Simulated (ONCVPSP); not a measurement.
# Pseudopotential generation, with input and output: Pr

Praseodymium (Pr, Z = 59), core [Kr], reference valence 4d10 4f3 5s2 5p6 6s2, valence charge 23. Computed at this level: ONCV potential, PBE, scalar-relativistic, made with ONCVPSP 4.0.1.

**The input**
```
# ATOM AND REFERENCE CONFIGURATION
# atsym  z   nc   nv     iexc    psfile
  Pr 59.00    8    5        4      upf
#
#   n    l    f
    1    0    2.00
    2    0    2.00
    2    1    6.00
    3    0    2.00
    3    1    6.00
    3    2   10.00
    4    0    2.00
    4    1    6.00
    4    2   10.00
    4    3    3.00
    5    0    2.00
    5    1    6.00
    6    0    2.00
#
# PSEUDOPOTENTIAL AND OPTIMIZATION
# lmax
    3
#
#   l,   rc,      ep,       ncon, nbas, qcut
    0    2.05    0.00    3    8    5.00
    1    2.30    0.00    3    7    5.50
    2    1.05    0.00    5   10   16.50
    3    1.85    0.00    4    9    9.40
#
# LOCAL POTENTIAL
# lloc, lpopt,  rc(5),   dvloc0
    2    5    1.05    0.00
#
# VANDERBILT-KLEINMAN-BYLANDER PROJECTORs
# l, nproj, debl
    0    2    3.60
    1    2    3.00
    2    0    2.70
    3    2    2.20
#
# MODEL CORE CHARGE
# icmod, fcfact, rcfact
    1    0.55    0.00
#
# LOG DERIVATIVE ANALYSIS
# epsh1, epsh2, depsh
   -6.00    5.00    0.04
#
# OUTPUT GRID
# rlmax, drl
    6.00    0.01
#
# TEST CONFIGURATIONS
# ncnf
    4
# nvcnf
#   n    l    f
    5
    4    2   10.00
    4    3    3.00
    5    0    2.00
    5    1    6.00
    6    0    1.00
#
    5
    4    2   10.00
    4    3    3.00
    5    0    2.00
    5    1    6.00
    6    0    0.00
#
    5
    4    2   10.00
    4    3    2.00
    5    0    2.00
    5    1    6.00
    6    0    0.00
#
    6
    4    2   10.00
    4    3    3.00
    5    0    2.00
    5    1    6.00
    6    0    0.00
    5    2    1.00
#
```

Command:
```bash
oncvpsp.x < Pr.dat > Pr.out
```

**Output (extracts)**
```
ONCVPSP  (Optimized Norm-Conservinng Vanderbilt PSeudopotential)
scalar-relativistic version 4.0.1

#   n    l    f        energy (Ha)
    1    0    2.00    -1.5367677E+03
    2    0    2.00    -2.4722674E+02
    2    1    6.00    -2.2120055E+02
    3    0    2.00    -5.3337223E+01
    3    1    6.00    -4.5095328E+01
    3    2   10.00    -3.3529688E+01
    4    0    2.00    -1.0601816E+01
    4    1    6.00    -7.9097411E+00
    4    2   10.00    -4.0609823E+00
    4    3    3.00    -4.5966486E-02
    5    0    2.00    -1.4342189E+00
    5    1    6.00    -7.8911608E-01
    6    0    2.00    -1.2722696E-01

Reference configufation results
  iterations    33
  all-electron total energy (Ha)   -9.23733116D+03

Begin loop to  construct optimized pseudo wave functions
and semi-local pseudopoentials for all angular momenta

Calculating optimized projector #   1

 for l=   0

    Fraction of norm inside rc  0.866107
    Optimizing pswf for qcut=   5.00 a_B^-1,  ecut=  12.52 Ha
    Residual kinetic energy error=  3.11D-05 Ha

    Energy error per electron        Cutoff
         Ha          eV             Ha
         0.01000     0.27211        7.24
         0.00100     0.02721        9.62
         0.00010     0.00272       11.56
         0.00001     0.00027       33.76

Calculating optimized projector #   2

 for l=   0

    Fraction of norm inside rc  0.040734
    Optimizing pswf for qcut=   5.00 a_B^-1,  ecut=  12.52 Ha
    Residual kinetic energy error=  1.29D-05 Ha

    Energy error per electron        Cutoff
         Ha          eV             Ha
         0.01000     0.27211        4.89
         0.00100     0.02721        8.43
         0.00010     0.00272       10.78
         0.00001     0.00027       13.49

   Wellstate for l =  1  n =  7
     eigenvalue =   2.2109
     asymptotic potential =   2.7109
     half-point radius =  3.6093

Calculating optimized projector #   1

 for l=   1

    Fraction of norm inside rc  0.823966
    Optimizing pswf for qcut=   5.50 a_B^-1,  ecut=  15.13 Ha
    Residual kinetic energy error=  1.64D-06 Ha

    Energy error per electron        Cutoff
         Ha          eV             Ha
         0.01000     0.27211        3.88
         0.00100     0.02721        8.58
         0.00010     0.00272       11.51
         0.00001     0.00027       13.63

Calculating optimized projector #   2

 for l=   1

    Fraction of norm inside rc  0.201575
    Optimizing pswf for qcut=   5.50 a_B^-1,  ecut=  15.13 Ha
    Residual kinetic energy error=  4.65D-05 Ha

    Energy error per electron        Cutoff
         Ha          eV             Ha
         0.01000     0.27211        6.44
         0.00100     0.02721       10.42
         0.00010     0.00272       13.65
         0.00001     0.00027       39.01

Calculating optimized projector #   1

 for l=   2

    Fraction of norm inside rc  0.879479
    Optimizing pswf for qcut=  16.50 a_B^-1,  ecut= 136.06 Ha
    Residual kinetic energy error=  4.41D-08 Ha

    Energy error per electron        Cutoff
         Ha          eV             Ha
         0.01000     0.27211       68.30
         0.00100     0.02721       83.83
         0.00010     0.00272       97.18
         0.00001     0.00027      108.15

   Wellstate for l =  3  n =  6
     eigenvalue =   2.1540
     asymptotic potential =   2.6540
     half-point radius =  3.6783

Calculating optimized projector #   1

 for l=   3

    Fraction of norm inside rc  0.850287
    Optimizing pswf for qcut=   9.39 a_B^-1,  ecut=  44.08 Ha
    Residual kinetic energy error=  1.08D-04 Ha

    Energy error per electron        Cutoff
         Ha          eV             Ha
         0.01000     0.27211       32.14
         0.00100     0.02721       37.28
         0.00010     0.00272       56.39

Calculating optimized projector #   2

 for l=   3

    Fraction of norm inside rc  0.184736
    Optimizing pswf for qcut=   9.39 a_B^-1,  ecut=  44.08 Ha
    Residual kinetic energy error=  8.80D-05 Ha

    Energy error per electron        Cutoff
         Ha          eV             Ha
         0.01000     0.27211       34.16
         0.00100     0.02721       39.37
         0.00010     0.00272       44.24
         0.00001     0.00027      114.22

Construct Vanderbilt / Kleinmman-Bylander projectors

B matrix Hermiticity error, ll=   0
   1   2    8.6689E-05

  Orthonormal projector coefficients  1.6411E+01  9.6859E-01

B matrix Hermiticity error, ll=   1
   1   2   -2.9146E-04

  Orthonormal projector coefficients  1.2733E+01  9.2548E-01

B matrix Hermiticity error, ll=   3
   1   2   -2.8175E-04

  Orthonormal projector coefficients -6.0908E+00 -3.9620E+00

Model core correction analysis
  based on d2Exc/dn_idn_j

d2excae - all-electron derivatives

   -3.042231D-02   -1.866756D-02   -6.610194D-03   -4.023078D-03
   -5.633615D-04
   -1.866896D-02   -1.611062D-02   -1.331180D-02   -1.013538D-02
   -7.077571D-04
   -6.611844D-03   -1.323778D-02   -2.533243D-02   -2.138664D-02
   -9.275763D-04
   -4.027108D-03   -1.010615D-02   -2.157597D-02   -2.042272D-02
   -5.277096D-04
   -5.651259D-04   -8.158114D-04   -1.171805D-03   -9.013073D-04
   -8.292292D-05

d2excps - pseudofunction derivatives with no core correction

   -4.823405D-02   -1.917667D-02   -1.011030D-02   -5.467414D-03
   -8.837509D-04
   -1.917782D-02   -2.623616D-02   -1.884062D-02   -1.408711D-02
   -1.118406D-03
   -1.011211D-02   -1.876689D-02   -2.294496D-02   -2.023096D-02
   -7.572008D-04
   -5.471500D-03   -1.405808D-02   -2.042037D-02   -1.965747D-02
   -4.757187D-04
   -8.855310D-04   -1.226559D-03   -1.001601D-03   -8.495965D-04
   -6.922194D-05

rms 2nd derivative error    4.694309E-03

Polynomial model core charge

d2excps - pseudofunction derivatives with core correction

   -3.090261D-02   -1.542895D-02   -8.157093D-03   -4.690266D-03
   -6.863640D-04
   -1.543015D-02   -2.289430D-02   -1.745793D-02   -1.332217D-02
   -9.886685D-04
   -8.158808D-03   -1.738416D-02   -2.219431D-02   -1.979525D-02
   -6.930083D-04
   -4.694313D-03   -1.329308D-02   -1.998445D-02   -1.939591D-02
   -4.396910D-04
   -6.881304D-04   -1.096707D-03   -9.371821D-04   -8.132307D-04
   -6.344463D-05

rms 2nd derivative error    2.399003E-03

Pseudoatom total energy -230.520591

Diagnostic tests using Vanderbilt-Kleinman-Bylander pseudopotentials
  1 or more projectors used as specified by nproj input data

   l    rcore       rmatch      e in        delta e   norm test  slope test

   0   2.0593588   2.1218854  -1.4342189   0.0000335   1.0001262   1.0001519
   0   2.0593588   2.1218854  -0.1272270   0.0000012   1.0000242   1.0000288

   1   2.3072447   2.3772977  -0.7891161   0.0000076   1.0001161   1.0001331
   1   2.3072447   2.3772977   2.2108839   0.0001123   1.0001426   1.0001426

   2   1.0538000   1.0857956  -4.0609823  -0.0000336   0.9999829   1.0000289

   3   1.8602288   1.9167093  -0.0459665  -0.0000001   1.0001828   1.0001771
   3   1.8602288   1.9167093   2.1540335   0.0000498   1.0001722   1.0001722

 Testing for bound ghosts
   n   l    E NL Schr. Eq   E Basis Diag.   E Cutoff

       0                      -12.621117     62.13  WARNING - GHOST(-)
   1   0       -1.434185       -1.434203     62.13
   2   0       -0.127226       -0.063922     62.13

       1                       -2.021911     41.93  WARNING - GHOST(-)
   2   1       -0.789109       -0.789095     41.93

   4   3       -0.045967       -0.044393    142.72

 Testing for highly-localized positive-energy ghosts
       l    <radius>/rc     E Basis Diag.   E Cutoff

Test configuration 0

   n   l     f        eae           eps        diff
   1   0  2.0000-1536.76774690
   2   0  2.0000 -247.22674078
   2   1  6.0000 -221.20054891
   3   0  2.0000  -53.33722311
   3   1  6.0000  -45.09532760
   3   2 10.0000  -33.52968810
   4   0  2.0000  -10.60181603
   4   1  6.0000   -7.90974107
   4   2 10.0000   -4.06098225   -4.06101583   -3.36D-05
   4   3  3.0000   -0.04596649   -0.04596654   -5.62D-08
   5   0  2.0000   -1.43421894   -1.43418543    3.35D-05
   5   1  6.0000   -0.78911608   -0.78910851    7.57D-06
   6   0  2.0000   -0.12722696   -0.12722572    1.24D-06

    Total energies and differences
      AE_ref= -9.23733116D+03  AE_tst= -9.23733116D+03  dif=  0.00D+00
      PS_ref= -2.30520591D+02  PS_tst= -2.30520591D+02  dif= -4.63D-12
      PSP excitation error=  4.63D-12

Test configuration 1

   n   l     f        eae           eps        diff
   1   0  2.0000-1536.98136812
   2   0  2.0000 -247.43930077
   2   1  6.0000 -221.41326339
   3   0  2.0000  -53.54830263
   3   1  6.0000  -45.30643902
   3   2 10.0000  -33.74093848
   4   0  2.0000  -10.81340060
   4   1  6.0000   -8.12153703
   4   2 10.0000   -4.27314054   -4.27446328   -1.32D-03
   4   3  3.0000   -0.25833118   -0.25910464   -7.73D-04
   5   0  2.0000   -1.64948049   -1.64920846    2.72D-04
   5   1  6.0000   -1.00395780   -1.00368566    2.72D-04
   6   0  1.0000   -0.29698173   -0.29692130    6.04D-05

    Total energies and differences
      AE_ref= -9.23733116D+03  AE_tst= -9.23712024D+03  dif=  2.11D-01
      PS_ref= -2.30520591D+02  PS_tst= -2.30310294D+02  dif=  2.10D-01
      PSP excitation error=  6.18D-04

Test configuration 2

psatom: WARNING lschvkbb convergence error n,l,iter=   4   3   3
ea(ii),et,emin,emax -4.596654E-02 -5.056320E-02 -5.056320E-02 -5.056320E-02
run_config: WARNING for fully non-local PS atom, stg. 1
 WARNING no output for configuration 3

Test configuration 3

psatom: WARNING lschvkbb convergence error n,l,iter=   4   3   3
ea(ii),et,emin,emax -4.596654E-02 -5.056320E-02 -5.056320E-02 -5.056320E-02
run_config: WARNING for fully non-local PS atom, stg. 1
 WARNING no output for configuration 4

Test configuration 4

psatom: WARNING lschvkbb convergence error n,l,iter=   4   3   3
ea(ii),et,emin,emax -4.596654E-02 -5.056320E-02 -5.056320E-02 -5.056320E-02
run_config: WARNING for fully non-local PS atom, stg. 1
 WARNING no output for configuration 5
```

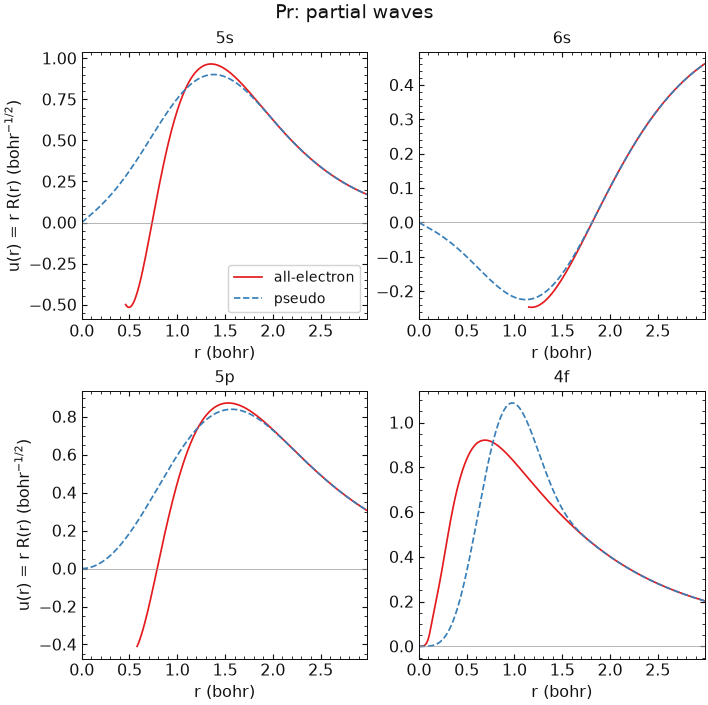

Figure 1. Partial waves u(r) = r R(r), all-electron (solid) and pseudo (dashed). The innermost oscillations of some all-electron curves aren't drawn. Reference configuration 4d10 4f3 5s2 5p6 6s2.

- Matching radii: 5s at 2.05 bohr; 6s at 2.05 bohr; 5p at 2.30 bohr; 4f at 1.85 bohr. The curves merge smoothly, so the plot gives these only roughly.
- Nodes of the pseudo-waves: 5s has no node; 6s has a node at about 1.8 bohr; 5p has no node; 4f has no node. A node in 6s is expected, since a lower shell of the same l is also in the valence and the two must stay orthogonal.
- Cutoffs needed: 84 Ha (loose) and 97 Ha (tight), as the cutoffs at which the residual kinetic energy of the hardest occupied pseudo-wave falls to 1 and 0.1 mHa per electron. The potential isn't sound: its ghost test gives GHOST(-) flagged for s at -343.4 eV, p at -55.0 eV; no localised positive-energy state flagged.

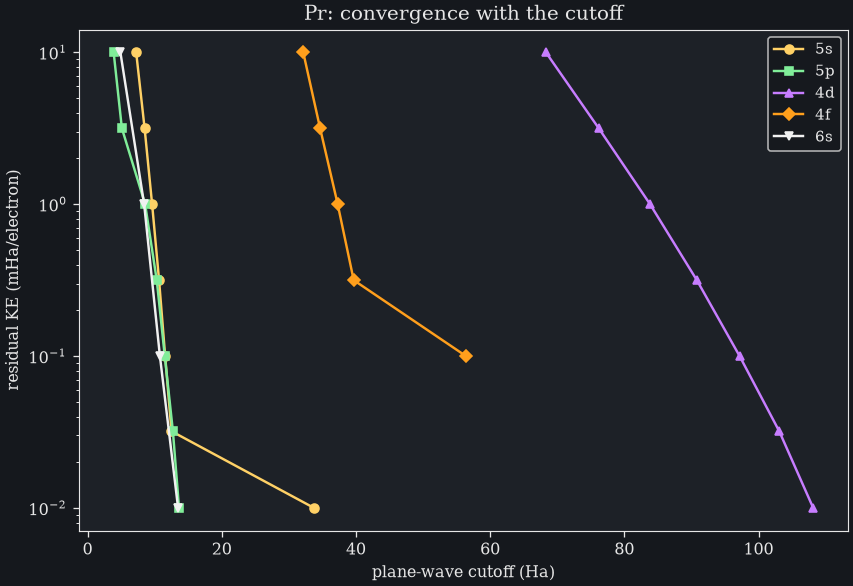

Figure 2. Residual kinetic energy of the pseudo-waves (the first of each channel, and further valence shells) beyond the plane-wave cutoff, as the generator prints it.

- Hardest wave at 1 mHa per electron: 4d, with rc = 1.05 bohr and qcut = 16.5 1/bohr. The optimisation minimises, but can't always remove, the kinetic energy above qcut²/2 = 136.1 Ha, and a larger rc would as a rule soften the wave at some cost in transferability.
- Cutoffs for the occupied states: 84 Ha for 1 mHa and 97 Ha for 0.1 mHa per electron. The first is set by 4d.
- Cutoffs for 1 mHa per electron: 4d: 84 Ha; 4f: 37 Ha; 5s: 9.6 Ha; 5p: 8.6 Ha; 6s: 8.4 Ha.

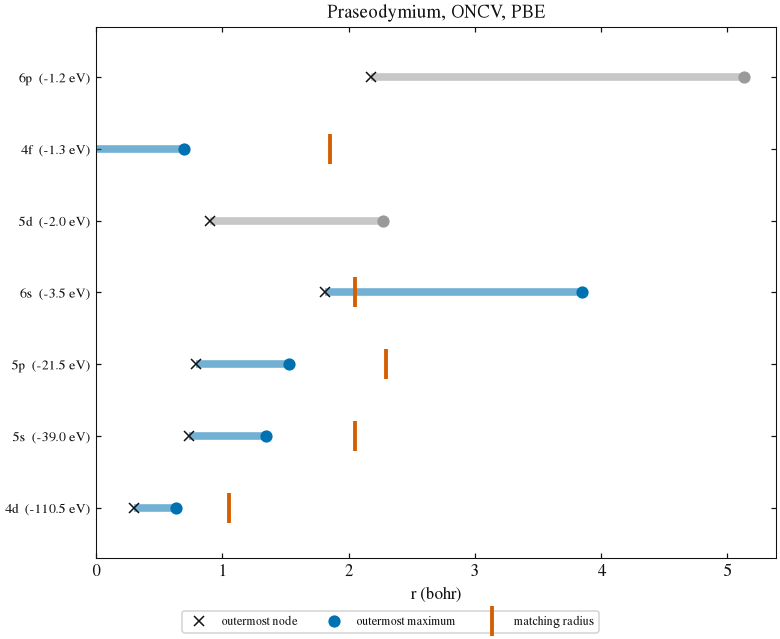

Figure 3. Outer shells of the all-electron reference atom: each bar runs from the outermost node (or the nucleus) to the outermost maximum of u(r); the tick is the radius chosen for the pseudo-wave. Shells without a tick have no pseudo-wave of their own. Levels, nodes and maxima are from ld1.x, scalar-relativistic.

- Radii against the shells: 4d: 1.05 bohr, outside the maximum; 5s: 2.05 bohr, outside the maximum; 5p: 2.30 bohr, outside the maximum; 6s: 2.05 bohr, between node and maximum; 4f: 1.85 bohr, outside the maximum.

**Key numbers**

- outcome: generated, with a ghost state
- cutoffs needed: 84 Ha and 97 Ha (the cutoffs at which the residual kinetic energy of the hardest occupied pseudo-wave falls to 1 and 0.1 mHa per electron)
- ghost test: GHOST(-) flagged for s at -343.4 eV, p at -55.0 eV; no localised positive-energy state flagged
- configuration tests: 3 of 4 tests not solved
- rms error of d²Exc/dni dnj: 4.69 mHa without and 2.40 mHa with the model core
- largest excitation error among the tests solved: +17 meV (all-electron minus pseudo) for 4d10 4f3 5s2 5p6 6s1
- range over which the phases arctan(r R′/R) at the test radius agree within 0.05 rad (a looser test near the poles than one of phase shifts): s: up to about 4.3 Ha; d: over the whole range computed; f: over the whole range computed; p: not judged, the stored energies step over a narrow level
- hardware: 1 CPU thread, shared host
- wall time: 4.3 s

**Notes**

The potential has a bound ghost state, so it can't be used as it stands. Warnings of the program, in the generation or the tests: psatom: WARNING lschvkbb convergence error n,l,iter= 4 3 3.
